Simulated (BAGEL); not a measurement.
**C2H2FGe (SMILES C#[C][GeH][F]): ROHF/6-31G(d) (density fitting with qzvpp-jkfit, spherical functions)**

What is the vertical doublet–quartet gap of C2H2FGe at ROHF/6-31G* (density fitting with qzvpp-jkfit, spherical functions)? 

Program for the calculation: BAGEL 1.2.2.

### 1 The molecule

C2H2FGe has 6 atoms, charge 0, and is taken as a doublet. SMILES: `C#[C][GeH][F]`. The shape is that of a PBE0-D4/def2-TZVP optimisation.

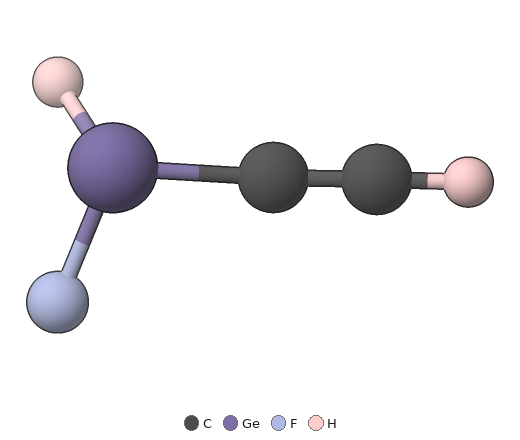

The structure, seen from a chosen angle (carbon dark grey, germanium purple, fluorine light blue, hydrogen pink).

### 2 A single-point energy at ROHF/6-31G(d) (density fitting with qzvpp-jkfit, spherical functions)

input.json reads:

```json
{ "bagel": [

{
  "title": "molecule",
  "basis": "6-31gs.json",
  "df_basis": "qzvpp-jkfit",
  "angstrom": true,
  "geometry": [
    { "atom": "C", "xyz": [   -0.259200,    0.074500,   -1.769000 ] },
    { "atom": "C", "xyz": [    0.006200,    0.034600,   -0.591400 ] },
    { "atom": "Ge", "xyz": [    0.661100,   -0.021100,    1.180400 ] },
    { "atom": "F", "xyz": [   -0.021800,   -1.442400,    1.919600 ] },
    { "atom": "H", "xyz": [   -0.516900,    0.107000,   -2.803300 ] },
    { "atom": "H", "xyz": [    0.172500,    1.183400,    2.017600 ] }
  ]
},
{ "title": "rohf", "nopen": 1 },
{ "title": "print", "file": "orbitals.molden", "orbitals": true }

]}
```

The basis set 6-31G* is read from a file made from the Basis Set Exchange's data (not shown).

On the command line:

```
$ BAGEL_NUM_THREADS=1 BAGEL input.json > input.out
```

Log:

```text
* using 1 threads per process

  ===============================================================
  ===============================================================

  *** Geometry ***

  { "atom" : "C", "xyz" : [     -0.489817,      0.140785,     -3.342926 ] },
  { "atom" : "C", "xyz" : [      0.011716,      0.065385,     -1.117584 ] },
  { "atom" : "Ge", "xyz" : [      1.249298,     -0.039873,      2.230633 ] },
  { "atom" : "F", "xyz" : [     -0.041196,     -2.725741,      3.627518 ] },
  { "atom" : "H", "xyz" : [     -0.976799,      0.202201,     -5.297469 ] },
  { "atom" : "H", "xyz" : [      0.325978,      2.236302,      3.812711 ] },

  Number of auxiliary basis functions:      529

  Since a DF basis is specified, we compute 2- and 3-index integrals:
    o Being stored without compression. Storage requirement is 0.026 GB

  Number of basis functions:       78
  Number of electrons      :       55

    * METHOD: MOLECULE                             0.26

  *** Open-shell HF ***

  === Nuclear Repulsion ===
   231.0575954020

      * DIIS with orbital gradients will be used.

  === ROHF iteration (6-31gs.json) ===
      0      -2251.14557555          0.03749372           0.14
      1      -2251.27472800          0.02430418           0.14
      2      -2251.31747341          0.01541434           0.14
      3      -2251.34528460          0.00137430           0.14
      4      -2251.34603428          0.00068167           0.14
      5      -2251.34626989          0.00024839           0.13
      6      -2251.34633496          0.00012081           0.13
      7      -2251.34635203          0.00004058           0.13
      8      -2251.34635732          0.00001239           0.13
      9      -2251.34636100          0.00000699           0.14
     10      -2251.34636126          0.00000348           0.14
     11      -2251.34636128          0.00000212           0.14
     12      -2251.34636130          0.00000100           0.14
     13      -2251.34636128          0.00000058           0.14
     14      -2251.34636128          0.00000029           0.14
     15      -2251.34636128          0.00000012           0.14
     16      -2251.34636127          0.00000007           0.14
     17      -2251.34636127          0.00000003           0.15
     18      -2251.34636127          0.00000002           0.14
     19      -2251.34636127          0.00000001           0.14
     20      -2251.34636127          0.00000001           0.14
    * SCF iteration converged.

    * S^2 (ROHF) is 0.7500

    * Permanent dipole moment:
           (   -0.377127,    -0.748103,     0.631932) a.u.

    * METHOD: ROHF                                 3.10

    * METHOD: PRINT                                0.01

  ===============================================================
```

Wall time 3.6 s (1 thread of Arm Neoverse V2, shared host); peak memory 0.13 GiB.

### 3 The quartet, same level

hf.json reads:

```json
{ "bagel" : [

{
  "title" : "molecule",
  "basis" : "6-31gs.json",
  "df_basis" : "qzvpp-jkfit",
  "angstrom" : true,
  "geometry" : [
    { "atom" : "C", "xyz" : [      -0.259200,       0.074500,      -1.769000 ] },
    { "atom" : "C", "xyz" : [       0.006200,       0.034600,      -0.591400 ] },
    { "atom" : "Ge", "xyz" : [       0.661100,      -0.021100,       1.180400 ] },
    { "atom" : "F", "xyz" : [      -0.021800,      -1.442400,       1.919600 ] },
    { "atom" : "H", "xyz" : [      -0.516900,       0.107000,      -2.803300 ] },
    { "atom" : "H", "xyz" : [       0.172500,       1.183400,       2.017600 ] }
  ]
},

{
  "title" : "rohf",
  "nopen" : 3
},

{
  "title" : "print",
  "file" : "orbitals.molden",
  "orbitals" : true
}

]}
```

The basis set 6-31G* is read from a file made from the Basis Set Exchange's data (not shown).

On the command line:

```
$ BAGEL_NUM_THREADS=1 BAGEL hf.json > hf.out
```

Log:

```text
* using 1 threads per process

  ===============================================================
  ===============================================================

  *** Geometry ***

  { "atom" : "C", "xyz" : [     -0.489817,      0.140785,     -3.342926 ] },
  { "atom" : "C", "xyz" : [      0.011716,      0.065385,     -1.117584 ] },
  { "atom" : "Ge", "xyz" : [      1.249298,     -0.039873,      2.230633 ] },
  { "atom" : "F", "xyz" : [     -0.041196,     -2.725741,      3.627518 ] },
  { "atom" : "H", "xyz" : [     -0.976799,      0.202201,     -5.297469 ] },
  { "atom" : "H", "xyz" : [      0.325978,      2.236302,      3.812711 ] },

  Number of auxiliary basis functions:      529

  Since a DF basis is specified, we compute 2- and 3-index integrals:
    o Being stored without compression. Storage requirement is 0.026 GB

  Number of basis functions:       78
  Number of electrons      :       55

    * METHOD: MOLECULE                             0.25

  *** Open-shell HF ***

  === Nuclear Repulsion ===
   231.0575954020

      * DIIS with orbital gradients will be used.

  === ROHF iteration (6-31gs.json) ===
      0      -2250.96251273          0.03433441           0.14
      1      -2251.08419633          0.02454208           0.14
      2      -2251.13420204          0.01616328           0.14
      3      -2251.16899381          0.00210994           0.13
      4      -2251.17365882          0.00137759           0.13
      5      -2251.17618156          0.00103964           0.14
      6      -2251.17824492          0.00066267           0.14
      7      -2251.17916763          0.00041419           0.14
      8      -2251.17942769          0.00028319           0.14
      9      -2251.17956121          0.00016987           0.13
     10      -2251.17959697          0.00011243           0.13
     11      -2251.17961088          0.00009499           0.13
     12      -2251.17962558          0.00008840           0.13
     13      -2251.17964585          0.00008387           0.14
     14      -2251.17968044          0.00007802           0.14
     15      -2251.17972557          0.00006988           0.14
     16      -2251.17979971          0.00005804           0.14
     17      -2251.17982963          0.00004778           0.14
     18      -2251.17985280          0.00003951           0.13
     19      -2251.17986464          0.00003038           0.13
     20      -2251.17986933          0.00002180           0.14
     21      -2251.17987109          0.00001431           0.14
     22      -2251.17987157          0.00000960           0.13
     23      -2251.17987189          0.00000677           0.13
     24      -2251.17987212          0.00000488           0.13
     25      -2251.17987236          0.00000358           0.13
     26      -2251.17987249          0.00000302           0.13
     27      -2251.17987257          0.00000270           0.13
     28      -2251.17987263          0.00000227           0.13
     29      -2251.17987270          0.00000178           0.14
     30      -2251.17987274          0.00000135           0.14
     31      -2251.17987280          0.00000101           0.14
     32      -2251.17987282          0.00000073           0.14
     33      -2251.17987283          0.00000047           0.14
     34      -2251.17987282          0.00000031           0.14
     35      -2251.17987282          0.00000019           0.14
     36      -2251.17987283          0.00000015           0.14
     37      -2251.17987283          0.00000012           0.14
     38      -2251.17987283          0.00000010           0.13
     39      -2251.17987284          0.00000009           0.13
     40      -2251.17987283          0.00000006           0.13
     41      -2251.17987284          0.00000004           0.13
     42      -2251.17987284          0.00000003           0.13
     43      -2251.17987284          0.00000002           0.13
     44      -2251.17987284          0.00000001           0.14
     45      -2251.17987284          0.00000001           0.14
    * SCF iteration converged.

    * S^2 (ROHF) is 3.7500

    * Permanent dipole moment:
           (   -0.282040,    -0.775319,     0.926334) a.u.

    * METHOD: ROHF                                 6.43

    * METHOD: PRINT                                0.01

  ===============================================================
```

It took 6.9 s on 1 thread of Arm Neoverse V2, shared host; peak memory 0.13 GiB.

### 4 What came out

At ROHF/6-31G* (density fitting with qzvpp-jkfit, spherical functions):

| quantity | value |
| --- | --- |
| doublet: total energy | -2251.34636 Eh |
| doublet: dipole moment | 2.67 D |
| doublet: ⟨S²⟩ | 0.750 |
| quartet: total energy | -2251.17987 Eh |
| quartet: dipole moment | 3.15 D |
| quartet: ⟨S²⟩ | 3.750 |
| vertical energy of the quartet above the doublet | 4.530 eV |

In words: At this shape the quartet lies 4.53 eV (437 kJ/mol) above the doublet.
